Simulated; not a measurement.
# IrPt: a single point and what it writes

The system is IrPt, a borrowed structure type, volume estimated. Wanted, at the geometry given: gap or metal, charges, bonding, and the stress on the cell.

Computed, not measured: unnamed code, DFT, LDA, no spin polarisation, plane waves, PAW.

### 1 The system as given

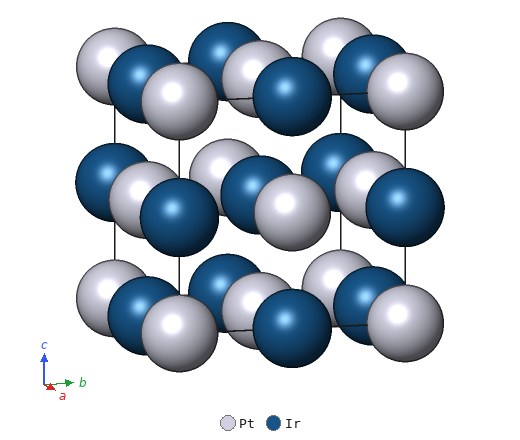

The structure slightly off an axis: platinum light grey, iridium blue. The cell drawn here is the conventional one, which holds 4 of the cells typed in the input.

It takes space group Fm-3m (No. 225, cubic). Conventional cell: a = 4.565 Å, b = 4.565 Å, c = 4.565 Å, α = 90.00°, β = 90.00°, γ = 90.00°. Around Pt (site symmetry m-3m) lie 6 Ir at 2.28 Å. Around Ir (site symmetry m-3m) lie 6 Pt at 2.28 Å.

Its coordinates follow in the input file.

It is a restart: the density comes from an earlier run on this cell.

### 2 Self-consistent run

Contents of input.yaml:

```yaml
crystal:
  lattice:
    - [0.0, 2.28261217, 2.28261217]
    - [2.28261217, 0.0, 2.28261217]
    - [2.28261217, 2.28261217, 0.0]
  atoms:
    - { symbol: Pt, position: [0.0, 0.0, 0.0] }
    - { symbol: Ir, position: [0.5, 0.5, 0.5] }
  symmetry: { tolerance: 0.0003 }
kpoints:
  mp_grid: { grid: [13, 13, 13], shift: [0, 0, 0] }
  band_path:
    path:
      - [0.0, 0.0, 0.0]
      - [0.5, 0.0, 0.5]
      - [0.625, 0.25, 0.625]
      - [0.375, 0.375, 0.75]
      - [0.0, 0.0, 0.0]
      - [0.5, 0.5, 0.5]
      - [0.5, 0.25, 0.75]
      - [0.5, 0.0, 0.5]
    npoints: 8
magnetization:
  spin_polarized: false
scf:
  occupations: { method: fermi_dirac }
  lower_state_search: "off"
  max_iter: 200
hamiltonian:
  pseudopotentials: { kind: paw }
  xc: lda
basis:
  ecutwfc: 420
  fft_grid_basis: typed
output:
  forces: true
  stress: true
  eigenvalues: true
  bader: true
  populations: true
  elf: true
  write_potential: true
  volumetric_format: npy
  dos:
    e_range: [-12, 8]
    de: 0.05
    projected: { site_lists: { Ir: [Ir], Pt: [Pt] } }
checkpoint:
  read: saved_state
```

Log:

```text
Warning: RAYON_NUM_THREADS=1 ignored (pool sized by the plan → 1); use --threads N
Engine: dft, aarch64-unknown-linux-gnu
Pseudopotentials: kind: paw
Pseudopotential: Pt, paw, valence charge 18, recommended cutoff 420 eV (normal), Pt.paw
Pseudopotential: Ir, paw, valence charge 17, recommended cutoff 420 eV (normal), Ir.paw
Functional definition: SPW92
  exchange = slater_x
  correlation = pw_c
Crystal: 2 atoms, lattice volume = 23.786 Å³
Basis set: ecut = 420 eV, 459 PW (Γ)
Bands: 22, of which v1, the nominal top of the filled ones, is band 18 counted from 1 (17 counted from 0)
Symmetry: 48 space group operations
Space group: Fm-3m (ITA 225), of the structure as read, at distance tolerance 8.6e-4 Å
k-points: 84 of 2197
Non-local potential: Pt, projectors of the file, l = 0: 3, l = 1: 2, l = 2: 2, l = 3: 1
Non-local potential: Ir, projectors of the file, l = 0: 3, l = 1: 2, l = 2: 2, l = 3: 1
PAW form: soft (Blöchl's): semilocal exchange-correlation on the pseudo side does not see the compensation charge
PAW frozen core: Pt, regenerated for the run's functional, and the local potential with it (the file was generated under x = pbe(κ = 0.804, μ = 0.2195149727645171), c = pbe(β = 0.06672455060314922))
PAW frozen core: Ir, regenerated for the run's functional, and the local potential with it (the file was generated under x = pbe(κ = 0.804, μ = 0.2195149727645171), c = pbe(β = 0.06672455060314922))
PAW one-centre angular grid: Pt, 590 points (default); XC on 64 Gauss nodes
PAW one-centre angular grid: Ir, 590 points (default); XC on 64 Gauss nodes
Initial density: read from a saved state, or passed on in memory by an earlier SCF of this step, an earlier step, the calling program or the single point that the run made first
Initial wavefunctions: pseudopotential atomic-orbital guess
Functional: x = slater, c = lda
iter 1 solved again at ethr=7.39e-6 eV; its pass at ethr=3.10e-3 eV (dr2=2.59e-3 eV) is discarded
SCF iter   1: F=—  HF=-23902.480405 eV  |F-HF|=—  |Δ(HF+E_count)|=         —  Δρ=6.61e-3  dr2=2.57e-3  ethr=7.39e-6  ⟨swp⟩=2.0  Hψ=10750  notcnv=0
preconditioner: auto → Kerker (q_TF=auto, 2.910 Å⁻¹)  [metal: Δε(μ)=0.070 eV  Ē_g=11.887 eV  σ=0.100 eV  W_gap=0.17  n_scr=14 (ndim 8)  ℏωp=33.2 eV  f_vac=0.000  D(μ)=1.39/eV (n_scr^D=14)]
SCF iter   2: F=—  HF=-23902.479735 eV  |F-HF|=—  |Δ(HF+E_count)|=   6.70e-4  Δρ=3.47e-3  dr2=5.92e-4  ethr=7.34e-6  ⟨swp⟩=1.0  Hψ=1848  notcnv=0
SCF iter   3: F=—  HF=-23902.479502 eV  |F-HF|=—  |Δ(HF+E_count)|=   2.33e-4  Δρ=4.59e-4  dr2=2.21e-5  ethr=1.69e-6  ⟨swp⟩=1.0  Hψ=1848  notcnv=0
SCF iter   4: F=—  HF=-23902.479492 eV  |F-HF|=—  |Δ(HF+E_count)|=   1.08e-5  Δρ=7.79e-5  dr2=4.31e-7  ethr=6.32e-8  ⟨swp⟩=2.2  Hψ=2442  notcnv=0
SCF iter   5: F=-23902.479492 eV  HF=-23902.479492 eV  |F-HF|=1.44e-8  |Δ(HF+E_count)|=   6.74e-8  Δρ=1.36e-5  dr2=2.90e-8  ethr=2.86e-10  ⟨swp⟩=9.2  Hψ=12423  notcnv=0
SCF 1 converged in 5 iterations: F = -23902.479492 eV  dr2 = 2.90e-8
NSCF: frozen V_eff on 57 k-points
SCF converged after 5 iterations
Free energy (F): -23902.479492 eV
Harris-Foulkes:  -23902.479492 eV  (|F-HF|=1.44e-8)
Internal energy: -23902.432259 eV  (E = F + TS)
E sigma→0 (E₀):  -23902.455875 eV
Entropy (-TS):   -0.047233 eV (-23.616 meV/atom)
Fermi energy:    31.391899 eV
--- Per-component energies (eV) ---
  E_band       = -16.606330
  E_kinetic    = 1302.763821
  E_local      = -2227.014601  (includes V_loc(G=0)·N_el)
  E_nonlocal   = 294.852463
  E_hartree    = 887.446852
  E_xc         = -538.966623
  E_vxc        = -618.377815  (∫ρ·V_xc dr)
  E_paw        = -18138.118357  (= ΣΔE_a)
  E_vpaw       = -543.723251  (= ΣTr[D̂ρ^β])
  E_aug_tail   = 0.000232  (compensation charges beyond the density's cutoff)
  E_ewald      = -5484.271518
  E_core_change = 0.875472  (= ΣΔE_core)
  E_smearing   = -0.047233  (= −TS)
  E_closure    = 0.000000  (closes the sum)
  Σ components = -23902.479492   (vs F -23902.479492, Δ=0.00e0)
--- Forces (eV/Å), atoms counted from 1 ---
  atom   1  Pt    -0.00000000     0.00000000    -0.00000000
  atom   2  Ir     0.00000000    -0.00000000     0.00000000
  max |Σ_I F_I| component: 6.00e-29 eV/Å
--- Stress (GPa, compression-positive) ---
      195.456985      -0.000000      -0.000000
       -0.000000     195.456985       0.000000
       -0.000000       0.000000     195.456985
  P = ⅓ Tr σ = 195.4570 GPa (1954.570 kbar)
--- Band table (eV; the first three rows and the last of 84) ---
  k-point 0: bands = ["-68.7812", "-61.3101", "-23.1743", "-23.1743", "-23.1743", "-18.2354", "-18.2354", "-18.2354", "18.5905", "21.3173", "21.3173", "22.2741", "22.2741", "22.2741", "32.9577", "32.9577", "32.9577", "36.6869", "36.6869", "38.6533", "45.5114", "45.5114"]
  k-point 1: bands = ["-68.7806", "-61.3105", "-23.1735", "-23.1705", "-23.1705", "-18.2512", "-18.2457", "-18.2457", "18.7921", "21.4522", "21.4522", "22.2942", "22.3958", "22.3958", "32.7259", "32.7915", "32.7915", "36.1170", "36.1170", "38.9656", "44.5493", "46.0611"]
  k-point 2: bands = ["-68.7788", "-61.3115", "-23.1711", "-23.1598", "-23.1598", "-18.2947", "-18.2743", "-18.2743", "19.3821", "21.8525", "21.8525", "22.3677", "22.7563", "22.7563", "32.0871", "32.2988", "32.2988", "34.7442", "34.7442", "39.8348", "42.2956", "47.3190"]
  k-point 83: bands = ["-68.7685", "-61.3136", "-23.3376", "-23.3301", "-23.1205", "-18.4361", "-18.1998", "-18.1912", "22.4499", "22.7733", "23.1578", "23.2587", "26.3293", "27.6836", "27.9525", "29.4270", "30.6316", "31.2209", "33.3598", "34.5105", "39.6749", "40.1852"]
--- Löwdin populations: 2 sites ---
  site symbol       q [e]
     0     Pt     17.7470
     1     Ir     16.9602
  spilling = 0.008368 (of n_electrons = 35.000000)
--- Bader charges: 2 sites ---
  site symbol  charge [e]  shift [e]
     0     Pt     -0.1151     0.0020
     1     Ir      0.1151     0.0020
  estimated error of the sums over rays = 8.0e-4 e
```

Wall time 20 s (1 thread of an Arm CPU, shared host); peak memory 0.34 GiB.

### 3 Forces on the atoms, stress on the cell

All forces vanish by the symmetry of the sites.

Principal stresses (compression positive): 195.46, 195.46, 195.46 GPa; their mean, the pressure, is 195.46 GPa.

### 4 Bands along the path

From bands.tsv, levels at the corners of the path, in eV from the Fermi level:

```
point  band 17  band 18  band 19  band 20  band 21  band 22
    Γ     1.57     5.29     5.29     7.26    14.12    14.12
    X    -1.72     2.02     4.96     4.97     4.97     8.71
    U    -0.32     0.24     1.54     2.12     8.79     9.35
    K    -0.32     0.24     1.54     2.12     8.79     9.35
    Γ     1.57     5.29     5.29     7.26    14.12    14.12
    L    -2.58    -2.58    -1.33    -0.01    14.87    15.93
    W    -0.43    -0.43     2.56     2.56     8.20     8.67
    X    -1.72     2.02     4.96     4.97     4.97     8.71
```

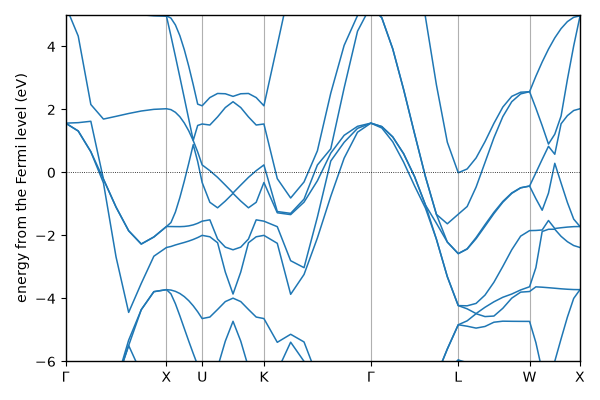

Bands along the path (those far from the Fermi level are not drawn).

### 5 Density of states

States per cell by energy window, from dos.tsv and pdos.tsv (tetrahedra; eV from the Fermi level):

```
from    to  total  Ir s  Ir d  Pt s  Pt d
-4.5  -4.0   0.69  0.02  0.19  0.01  0.46
-4.0  -3.5   0.79  0.03  0.30  0.01  0.43
-3.5  -3.0   0.53  0.03  0.29  0.02  0.17
-3.0  -2.5   0.64  0.02  0.37  0.03  0.19
-2.5  -2.0   0.99  0.02  0.69  0.03  0.22
-2.0  -1.5   0.76  0.01  0.52  0.02  0.19
-1.5  -1.0   1.19  0.04  0.68  0.07  0.36
-1.0  -0.5   1.08  0.04  0.59  0.06  0.34
-0.5   0.0   0.90  0.04  0.46  0.05  0.28
 0.0   0.5   0.72  0.04  0.37  0.04  0.24
 0.5   1.0   0.69  0.05  0.33  0.04  0.22
 1.0   1.5   0.70  0.05  0.31  0.04  0.22
 1.5   2.0   0.47  0.04  0.19  0.02  0.14
 2.0   2.5   0.23  0.04  0.08  0.02  0.05
 2.5   3.0   0.30  0.05  0.08  0.03  0.05
 3.0   3.5   0.30  0.04  0.07  0.03  0.05
```

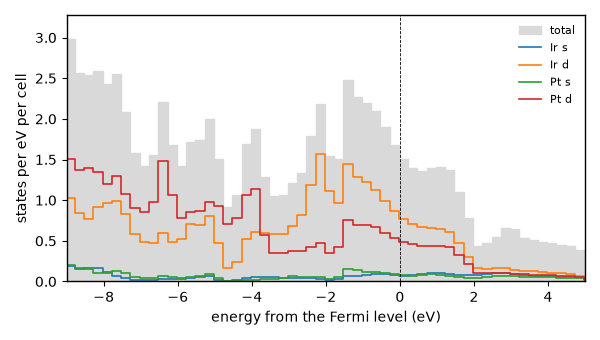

Total and projected density of states, in bins of 0.25 eV.

### 6 How the electrons are shared

By element, from the tables in the log (a charge is positive for electrons lost):

```csv
element,atoms,Bader charge (e),Bader volume (Å³),Löwdin charge (e)
Pt,1,-0.12,12.1,+0.25
Ir,1,+0.12,11.7,+0.04
```

Löwdin charges rest on a small set of atomic orbitals that misses 0.8 % of the electrons, so they need not add up to the cell's charge and can differ from Bader's even in sign.

### 7 Fields in real space

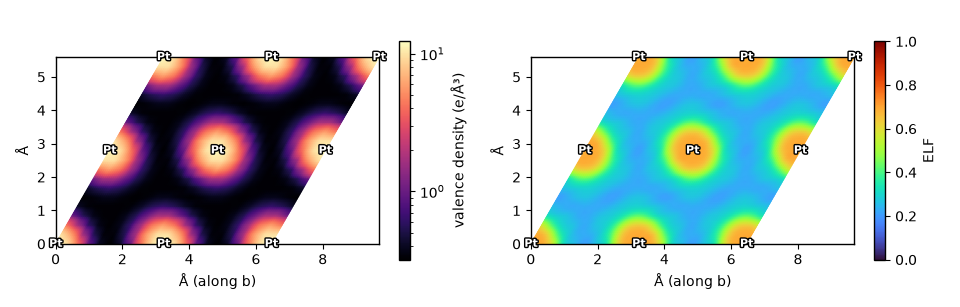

Valence density (left, log scale) and ELF (right) in the plane spanned by b and c at height 0.000 along a (axes of the input's cell); atoms within 0.2 Å are lettered, 2×2 cells. Near the nuclei they are pseudo-fields.

Scans along the contacts give these minima of the density:

| contact | length (Å) | minimum at (fraction) | density (e/Å³) | ELF |
| --- | --- | --- | --- | --- |
| Pt1–Ir2 | 2.283 | 0.50 | 0.946 | 0.31 |

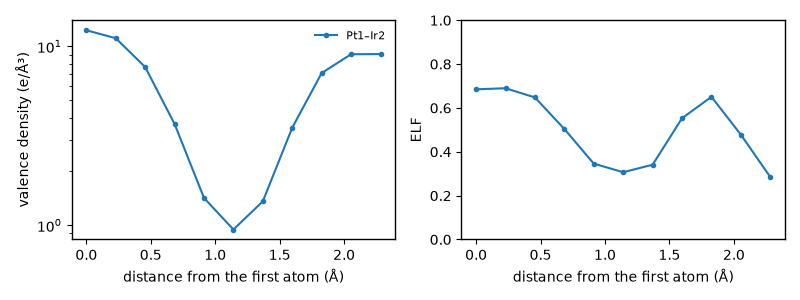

Smooth valence density and ELF along the contacts, at tenths of each length.

### 8 Results

```
                                                 quantity                 value
                                            largest force            0.000 eV/Å
                                                 pressure             195.5 GPa
           formation energy (elements from separate runs)          2.96 eV/atom
                                                character                 metal
density of states, mean within 0.25 eV of the Fermi level   1.6 per eV per cell
                                            Bader charges  Pt -0.12, Ir +0.12 e
```

**Reading.** It is a metal; within 0.25 eV of the Fermi level the density of states averages 1.6 per eV per cell, mostly Ir d (51 %) and Pt d (32 %). Against the elements' reference phases (Pt fcc, Ir fcc; separate runs with the same functional) the formation energy is 2.96 eV per atom, so at this geometry it is not bound against them. The pressure of 195.5 GPa says the cell is too small. Ir loses most charge (+0.12 e on average) and Pt gains most (-0.12 e).

Limits of this run: atoms or cell far from equilibrium.
